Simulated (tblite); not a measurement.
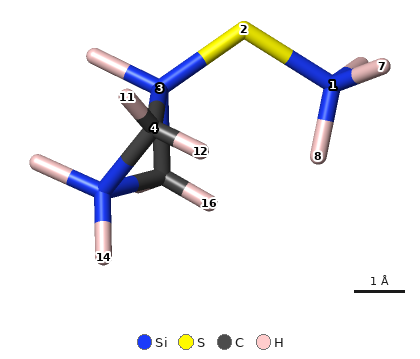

Fig. 1: The structure as given in the input (stick view, seen at a tilt; atoms are numbered from 1 in the order of the input). Bond lengths as drawn: C–H 1.08 to 1.11 Å, C–Si 1.88 to 1.89 Å, H–Si 1.44 to 1.49 Å and S–Si 2.10 to 2.15 Å.

**Geometry relaxation of C$_{2}$H$_{10}$SSi$_{3}$ (part 1 of 4)**

System: C$_{2}$H$_{10}$SSi$_{3}$, SMILES [SiH3]S[SiH]1C[SiH2]C1.
Method: GFN2-xTB geometry optimisation, gas phase (tblite 0.8.0).

It belongs to a series of runs on one base structure; here: H on Si replaced by SSiH3.

**The program's output**
```
step      E/eV     max force
  0    -484.28809    1.165
  1    -484.39994    0.930
  2    -484.65720    0.953
  3    -484.73902    0.643
  4    -484.78664    0.490
  5    -484.80740    0.497
  6    -484.82975    0.475
  7    -484.85137    0.430
  8    -484.87778    0.357
  9    -484.89906    0.351
 10    -484.91430    0.320
 11    -484.92416    0.262
 12    -484.93186    0.233
 13    -484.93782    0.232
 14    -484.94277    0.190
 15    -484.94731    0.198
 16    -484.95101    0.138
 17    -484.95419    0.140
 18    -484.95789    0.157
 19    -484.96302    0.236
 20    -484.96965    0.267
 21    -484.97655    0.231
 22    -484.98261    0.218
 23    -484.98876    0.234
 24    -484.99754    0.314
 25    -485.00924    0.345
 26    -485.01878    0.306
 27    -485.02384    0.196
 28    -485.02731    0.146
 29    -485.03066    0.135
 30    -485.03441    0.176
 31    -485.03856    0.193
 32    -485.04236    0.163
 33    -485.04600    0.154
 34    -485.04974    0.143
 35    -485.05393    0.141
 36    -485.05770    0.145
 37    -485.06118    0.154
 38    -485.06365    0.119
 39    -485.06566    0.112
 40    -485.06752    0.128
 41    -485.06968    0.120
 42    -485.07212    0.132
 43    -485.07464    0.147
 44    -485.07661    0.118
 45    -485.07866    0.135
 46    -485.08037    0.111
 47    -485.08221    0.120
 48    -485.08389    0.113
 49    -485.08603    0.130
 50    -485.08819    0.112
 51    -485.09004    0.104
 52    -485.09118    0.101
 53    -485.09227    0.101
 54    -485.09393    0.146
 55    -485.09705    0.248
 56    -485.10037    0.234
 57    -485.10419    0.157
 58    -485.10673    0.115
 59    -485.10919    0.149
 60    -485.11227    0.237
 61    -485.11848    0.328
 62    -485.12610    0.313
 63    -485.13200    0.191
 64    -485.12414    0.327
 65    -485.13741    0.079
 66    -485.13843    0.075
 67    -485.14039    0.097
 68    -485.14129    0.085
 69    -485.14289    0.084
 70    -485.14410    0.085
 71    -485.14562    0.086
 72    -485.14695    0.094
 73    -485.14807    0.079
 74    -485.14872    0.055
 75    -485.14913    0.049
 76    -485.14954    0.061
 77    -485.15009    0.058
 78    -485.15078    0.075
 79    -485.15159    0.068
 80    -485.15233    0.050
 81    -485.15288    0.050
 82    -485.15330    0.050
 83    -485.15375    0.063
 84    -485.15433    0.073
 85    -485.15504    0.077
 86    -485.15575    0.072
 87    -485.15630    0.056
 88    -485.15665    0.038
 89    -485.15694    0.045
 90    -485.15721    0.041
 91    -485.15755    0.041
 92    -485.15782    0.045
 93    -485.15827    0.053
 94    -485.15887    0.065
 95    -485.15969    0.068
 96    -485.16049    0.075
 97    -485.16112    0.067
 98    -485.16158    0.052
 99    -485.16211    0.057
100    -485.16291    0.060
101    -485.16407    0.095
102    -485.16545    0.112
103    -485.16690    0.098
104    -485.16810    0.099
105    -485.16929    0.102
106    -485.17035    0.092
107    -485.17171    0.076
108    -485.17281    0.080
109    -485.17419    0.094
110    -485.17555    0.089
111    -485.17707    0.114
112    -485.17848    0.090
113    -485.17985    0.060
114    -485.18057    0.047
115    -485.18085    0.038
116    -485.18105    0.035
117    -485.18120    0.032
118    -485.18139    0.033
119    -485.18160    0.043
120    -485.18179    0.040
121    -485.18192    0.025
122    -485.18201    0.022
123    -485.18210    0.029
124    -485.18221    0.034
125    -485.18235    0.031
126    -485.18251    0.030
127    -485.18266    0.035
128    -485.18279    0.032
129    -485.18287    0.022
130    -485.18293    0.023
131    -485.18300    0.025
132    -485.18307    0.031
133    -485.18317    0.031
134    -485.18328    0.025
135    -485.18336    0.025
136    -485.18340    0.016
137    -485.18344    0.016
138    -485.18348    0.018
139    -485.18357    0.027
140    -485.18370    0.040
141    -485.18389    0.048
142    -485.18407    0.038
143    -485.18420    0.020
144    -485.18428    0.020
145    -485.18434    0.023
146    -485.18443    0.029
147    -485.18458    0.035
148    -485.18483    0.039
149    -485.18525    0.046
150    -485.18592    0.062
151    -485.18695    0.090
152    -485.18832    0.114
153    -485.18975    0.113
154    -485.17675    0.460
155    -485.19113    0.061
156    -485.19177    0.051
157    -485.19259    0.123
158    -485.19339    0.075
159    -485.19373    0.038
160    -485.19444    0.051
161    -485.19503    0.059
162    -485.19563    0.059
163    -485.19663    0.067
164    -485.19775    0.071
165    -485.19868    0.087
166    -485.19885    0.078
167    -485.19962    0.085
168    -485.19988    0.068
169    -485.20019    0.039
170    -485.20035    0.035
171    -485.20053    0.028
172    -485.20072    0.031
173    -485.20104    0.041
174    -485.20129    0.061
175    -485.20176    0.073
176    -485.20212    0.065
177    -485.20274    0.049
178    -485.20307    0.041
179    -485.20321    0.115
180    -485.20383    0.095
181    -485.20421    0.038
182    -485.20453    0.054
183    -485.20482    0.044
184    -485.20523    0.025
185    -485.20534    0.029
186    -485.20544    0.029
187    -485.20555    0.022
188    -485.20570    0.023
189    -485.20587    0.036
190    -485.20598    0.026
191    -485.20610    0.030
192    -485.20619    0.021
193    -485.20628    0.020
194    -485.20636    0.014
195    -485.20643    0.014
196    -485.20646    0.012
197    -485.20649    0.012
198    -485.20650    0.009
```

**Trajectory as extended XYZ (Å, eV, eV/Å), 50 of the 199 frames kept, from step=0 to step=198**
```
16
Properties=species:S:1:pos:R:3:forces:R:3 step=0 energy=-484.28809
Si    3.0401   -0.2301    0.3489    0.3960  -0.1670   0.3450
S     1.7882    0.8173   -1.0449    0.9840   0.3280  -0.5310
Si   -0.2655    0.4329   -0.8125    0.1030   0.0600  -0.1700
C    -1.1200    1.2951    0.6263   -0.1750   0.5530  -0.0630
Si   -2.2985   -0.1746    0.5350   -0.7410   0.2180   0.6680
C    -0.7457   -1.1377    0.1013   -0.4390  -0.7290  -0.1420
H     3.8052    0.7740    1.1178   -0.3320  -0.1590  -0.1900
H     2.2177   -1.0696    1.2292    0.1130   0.1420  -0.1460
H     4.0287   -1.0428   -0.3864   -0.3730   0.1660   0.0300
H    -1.1139    0.6652   -2.0122    0.7480  -0.0850   0.1220
H    -1.5359    2.2550    0.3354    0.2370   0.2200   0.8150
H    -0.5430    1.2396    1.5680   -0.4090   0.6660  -0.6100
H    -3.1531    0.0038   -0.6340   -0.2140  -0.1560   0.1440
H    -2.9353   -0.5161    1.7763   -0.3620  -0.1590   0.3120
H    -0.9987   -1.9824   -0.5283    0.7070  -0.5090   0.4300
H    -0.1781   -1.3207    1.0362   -0.2400  -0.3880  -1.0160
16
Properties=species:S:1:pos:R:3:forces:R:3 step=4 energy=-484.78664
Si    3.0602   -0.2369    0.3648   -0.1730   0.1810  -0.2510
S     1.9038    0.8443   -1.1050   -0.2760  -0.1790   0.0720
Si   -0.2139    0.4290   -0.8013    0.1930  -0.0110   0.1310
C    -1.1558    1.3253    0.5931    0.0180   0.1110   0.1030
Si   -2.3602   -0.1498    0.6003    0.1440  -0.1820  -0.0630
C    -0.8293   -1.1652    0.0638    0.2310  -0.0200  -0.1100
H     3.7729    0.7744    1.1114    0.0610   0.1750   0.1760
H     2.2230   -1.0573    1.2176   -0.1260  -0.0410   0.0550
H     3.9922   -1.0370   -0.3963    0.1020  -0.1730  -0.1380
H    -0.9979    0.6559   -2.0169    0.4560   0.0060  -0.1790
H    -1.5202    2.3295    0.4407   -0.1170   0.1320  -0.1180
H    -0.5800    1.3388    1.5129    0.0710   0.0400   0.1060
H    -3.1931   -0.0218   -0.5992   -0.2290  -0.0700   0.2580
H    -3.0035   -0.5433    1.8419   -0.1190   0.0150   0.0430
H    -0.9111   -2.0905   -0.4925   -0.1740   0.0220  -0.1320
H    -0.1948   -1.3865    0.9207   -0.0640  -0.0080   0.0490
16
Properties=species:S:1:pos:R:3:forces:R:3 step=8 energy=-484.87778
Si    3.0536   -0.2182    0.3416    0.2270  -0.1570   0.2270
S     1.8825    0.8230   -1.1189    0.2380   0.0580  -0.0850
Si   -0.1907    0.4327   -0.7717   -0.2700   0.0930  -0.0540
C    -1.1611    1.3489    0.6032   -0.0360  -0.1190   0.0170
Si   -2.3418   -0.1750    0.6126   -0.0620   0.1430   0.1060
C    -0.8101   -1.1769    0.0365   -0.1910  -0.0300   0.1720
H     3.7645    0.7973    1.1344   -0.1650  -0.1700  -0.1580
H     2.2072   -1.0492    1.2125    0.1020   0.1730  -0.1720
H     3.9892   -1.0594   -0.4182   -0.1840   0.1590   0.1200
H    -0.8549    0.6543   -2.0545    0.2390   0.0130  -0.0750
H    -1.5397    2.3591    0.4377    0.0100  -0.3050  -0.0680
H    -0.5767    1.3743    1.5233   -0.0630   0.0610   0.0010
H    -3.2564   -0.0456   -0.5285   -0.0510  -0.0540   0.1850
H    -3.0374   -0.5437    1.8547    0.1530   0.0410  -0.1610
H    -0.9288   -2.1035   -0.5184   -0.0300   0.2010  -0.1030
H    -0.2070   -1.4091    0.9096    0.0840  -0.1070   0.0480
16
Properties=species:S:1:pos:R:3:forces:R:3 step=12 energy=-484.93186
Si    3.0678   -0.2189    0.3443   -0.1020   0.0530  -0.0740
S     1.9023    0.8101   -1.1300    0.0260   0.0060   0.0670
Si   -0.1925    0.4419   -0.7607    0.1960  -0.1030  -0.0400
C    -1.1686    1.3436    0.6147    0.0600  -0.0250  -0.0480
Si   -2.3403   -0.1721    0.6343   -0.0460  -0.0040   0.0210
C    -0.8235   -1.1800    0.0458    0.0370   0.0950  -0.0010
H     3.7402    0.7956    1.1331    0.0760   0.0750   0.0490
H     2.2044   -1.0228    1.1891   -0.1010  -0.0680   0.0760
H     3.9682   -1.0576   -0.4199    0.1160  -0.0570  -0.0330
H    -0.7187    0.6572   -2.1002   -0.0310   0.0300  -0.0500
H    -1.5583    2.3361    0.4212   -0.0880  -0.0390  -0.0780
H    -0.5851    1.4089    1.5322   -0.0450  -0.0060   0.0130
H    -3.3113   -0.0702   -0.4502   -0.0560   0.0180  -0.0460
H    -3.0386   -0.5403    1.8522    0.0390  -0.0450   0.2250
H    -0.9486   -2.0773   -0.5537   -0.0520   0.1400  -0.0050
H    -0.2049   -1.4452    0.9039   -0.0300  -0.0700  -0.0760
16
Properties=species:S:1:pos:R:3:forces:R:3 step=16 energy=-484.95101
Si    3.0657   -0.2196    0.3453    0.0810  -0.0620   0.0930
S     1.9201    0.8144   -1.1270    0.0220   0.0650  -0.0290
Si   -0.1680    0.4321   -0.7678   -0.0910   0.1030   0.0150
C    -1.1625    1.3347    0.6053   -0.0710   0.0290  -0.0430
Si   -2.3508   -0.1693    0.6502    0.0410  -0.0380   0.0260
C    -0.8264   -1.1647    0.0497   -0.0160  -0.0590  -0.0700
H     3.7427    0.8018    1.1357    0.0060  -0.0460  -0.0170
H     2.1879   -1.0218    1.1906    0.0120   0.0150  -0.0180
H     3.9782   -1.0607   -0.4192   -0.0030   0.0290   0.0710
H    -0.6778    0.6635   -2.1200   -0.0070  -0.0170   0.0990
H    -1.5804    2.3123    0.3957    0.0090   0.0330  -0.0620
H    -0.5991    1.4198    1.5354   -0.0240   0.0130  -0.0760
H    -3.3388   -0.0753   -0.4286    0.0260   0.0020   0.0620
H    -3.0212   -0.5464    1.8928    0.1090   0.0100   0.0420
H    -0.9695   -2.0380   -0.5721   -0.0770  -0.0650  -0.0840
H    -0.2075   -1.4738    0.8902   -0.0170  -0.0140  -0.0090
16
Properties=species:S:1:pos:R:3:forces:R:3 step=20 energy=-484.96965
Si    3.0787   -0.2303    0.3654   -0.1490   0.1350  -0.1500
S     1.9452    0.8338   -1.1221   -0.0320  -0.1280   0.2320
Si   -0.1559    0.4471   -0.7635    0.0880  -0.1260   0.0500
C    -1.1811    1.3385    0.5823   -0.0540   0.0040   0.0430
Si   -2.3474   -0.1824    0.6768    0.0320   0.0240  -0.0490
C    -0.8331   -1.1675    0.0263   -0.0820   0.0010   0.0000
H     3.7521    0.7981    1.1403    0.0480  -0.0060   0.0750
H     2.1699   -1.0181    1.1893    0.0350   0.0020   0.0010
H     3.9947   -1.0613   -0.3968    0.0370  -0.0470   0.0320
H    -0.6308    0.6666   -2.1180   -0.1180   0.0240  -0.1060
H    -1.6069    2.3051    0.3448   -0.0180   0.0580  -0.0110
H    -0.6238    1.4432    1.5113    0.0130   0.0970  -0.0040
H    -3.3658   -0.0826   -0.3758    0.0240  -0.0350   0.1110
H    -2.9626   -0.5501    1.9583    0.1410   0.0350  -0.0920
H    -1.0196   -2.0165   -0.6223    0.0440   0.0000  -0.0050
H    -0.2213   -1.5144    0.8599   -0.0100  -0.0370  -0.1280
16
Properties=species:S:1:pos:R:3:forces:R:3 step=24 energy=-484.99754
Si    3.0816   -0.2267    0.3801    0.1980  -0.1180   0.2130
S     1.9611    0.8441   -1.0658   -0.1880   0.1210  -0.1520
Si   -0.1425    0.4408   -0.7572   -0.2170   0.0070  -0.1620
C    -1.2121    1.3501    0.5510    0.1980   0.0650  -0.0530
Si   -2.3299   -0.1919    0.7051   -0.0020   0.1080   0.0000
C    -0.8587   -1.1755   -0.0136    0.0620  -0.0410  -0.0350
H     3.7791    0.7825    1.1652   -0.0100  -0.0320   0.0600
H     2.1565   -1.0116    1.1876    0.0460  -0.0120   0.0320
H     4.0252   -1.0689   -0.3455   -0.0670   0.0030   0.0180
H    -0.6047    0.6757   -2.1252   -0.0130  -0.0130   0.0510
H    -1.6499    2.3013    0.2618    0.0040  -0.0750   0.0560
H    -0.6587    1.5052    1.4740    0.0080   0.1470   0.0390
H    -3.4019   -0.1020   -0.2752   -0.1500  -0.0510  -0.0280
H    -2.8244   -0.5462    2.0326    0.0300  -0.0220   0.0170
H    -1.0858   -1.9823   -0.7018    0.0540  -0.0090  -0.0060
H    -0.2426   -1.5857    0.7829    0.0470  -0.0780  -0.0490
16
Properties=species:S:1:pos:R:3:forces:R:3 step=28 energy=-485.02731
Si    3.1067   -0.2301    0.4243   -0.0900   0.0360  -0.0060
S     1.9495    0.8660   -1.0055    0.0990  -0.0210   0.0020
Si   -0.1563    0.4304   -0.7745    0.0580   0.0850  -0.0060
C    -1.2187    1.3747    0.5098   -0.0380  -0.0490   0.0440
Si   -2.3062   -0.1840    0.7407    0.0120  -0.0600  -0.0100
C    -0.8865   -1.1921   -0.0685    0.0100   0.0360  -0.0310
H     3.8127    0.7598    1.2189   -0.0020   0.0370   0.0790
H     2.1504   -1.0059    1.1949    0.0130  -0.0750   0.1250
H     4.0506   -1.0841   -0.2801   -0.0430  -0.0140  -0.0750
H    -0.5661    0.6873   -2.1455   -0.0920   0.0030  -0.1050
H    -1.7061    2.2812    0.1649    0.0160  -0.0300  -0.0170
H    -0.6988    1.6268    1.4314    0.0900   0.0430  -0.0550
H    -3.4823   -0.1442   -0.1290    0.0030  -0.0260   0.0710
H    -2.6351   -0.5419    2.1196   -0.0280  -0.0070  -0.0090
H    -1.1603   -1.9369   -0.8085   -0.0390   0.0050  -0.0010
H    -0.2610   -1.6979    0.6631    0.0300   0.0370  -0.0050
16
Properties=species:S:1:pos:R:3:forces:R:3 step=32 energy=-485.04236
Si    3.1014   -0.2302    0.4535   -0.0010  -0.0330   0.0410
S     1.9621    0.8734   -0.9903   -0.0340  -0.0510   0.0330
Si   -0.1586    0.4498   -0.7968    0.0230  -0.1270  -0.0440
C    -1.2190    1.3746    0.5039    0.0490   0.0680  -0.0700
Si   -2.2922   -0.1937    0.7512    0.0460  -0.0130   0.0710
C    -0.8877   -1.1895   -0.0980    0.0340   0.0130  -0.0440
H     3.8196    0.7550    1.2613   -0.1010  -0.0860  -0.0470
H     2.1612   -1.0264    1.2381    0.0720   0.0420   0.0140
H     4.0362   -1.0877   -0.2760   -0.1200   0.0880   0.0270
H    -0.5949    0.6909   -2.1736    0.0420   0.0070   0.0760
H    -1.7197    2.2622    0.1308   -0.0610   0.0000  -0.0020
H    -0.6826    1.6845    1.4001    0.0010  -0.0890  -0.0540
H    -3.5107   -0.1679   -0.0634    0.0670  -0.0040   0.0700
H    -2.5755   -0.5436    2.1429   -0.0230  -0.0180  -0.0090
H    -1.1918   -1.9217   -0.8434    0.0310   0.0780   0.0410
H    -0.2555   -1.7211    0.6156   -0.0270   0.1240  -0.1030
16
Properties=species:S:1:pos:R:3:forces:R:3 step=36 energy=-485.05770
Si    3.0911   -0.2355    0.4895   -0.0760   0.0030  -0.0350
S     1.9711    0.8685   -0.9616   -0.0810   0.0110  -0.0310
Si   -0.1507    0.4466   -0.8222   -0.0520   0.0910   0.0200
C    -1.2161    1.3830    0.4729   -0.0290  -0.0330  -0.0370
Si   -2.2627   -0.2007    0.7823   -0.0040   0.1000  -0.0110
C    -0.8918   -1.1793   -0.1396   -0.0700  -0.0250   0.0510
H     3.8062    0.7339    1.2979    0.0190   0.0800   0.0650
H     2.1788   -1.0354    1.2847   -0.0960  -0.0580   0.0920
H     4.0024   -1.0764   -0.2629    0.0660  -0.0730  -0.0660
H    -0.5856    0.6989   -2.1924    0.0660   0.0230  -0.0240
H    -1.7575    2.2409    0.0808    0.0350  -0.0370   0.0460
H    -0.6733    1.7298    1.3526   -0.0390  -0.0560  -0.0880
H    -3.5327   -0.1970    0.0427    0.1270   0.0070   0.0570
H    -2.5031   -0.5512    2.1833    0.0430  -0.0150  -0.0190
H    -1.2321   -1.8831   -0.8920    0.0140  -0.0120  -0.0160
H    -0.2517   -1.7341    0.5400    0.0750  -0.0060  -0.0050
```

Cost: the GFN2-xTB geometry optimisation behind this (16 atoms in its input) took 2.5 s (wall time) on one thread of Intel Xeon at 2.7 GHz, with a peak memory of 0.18 GiB. The host was shared with other jobs.
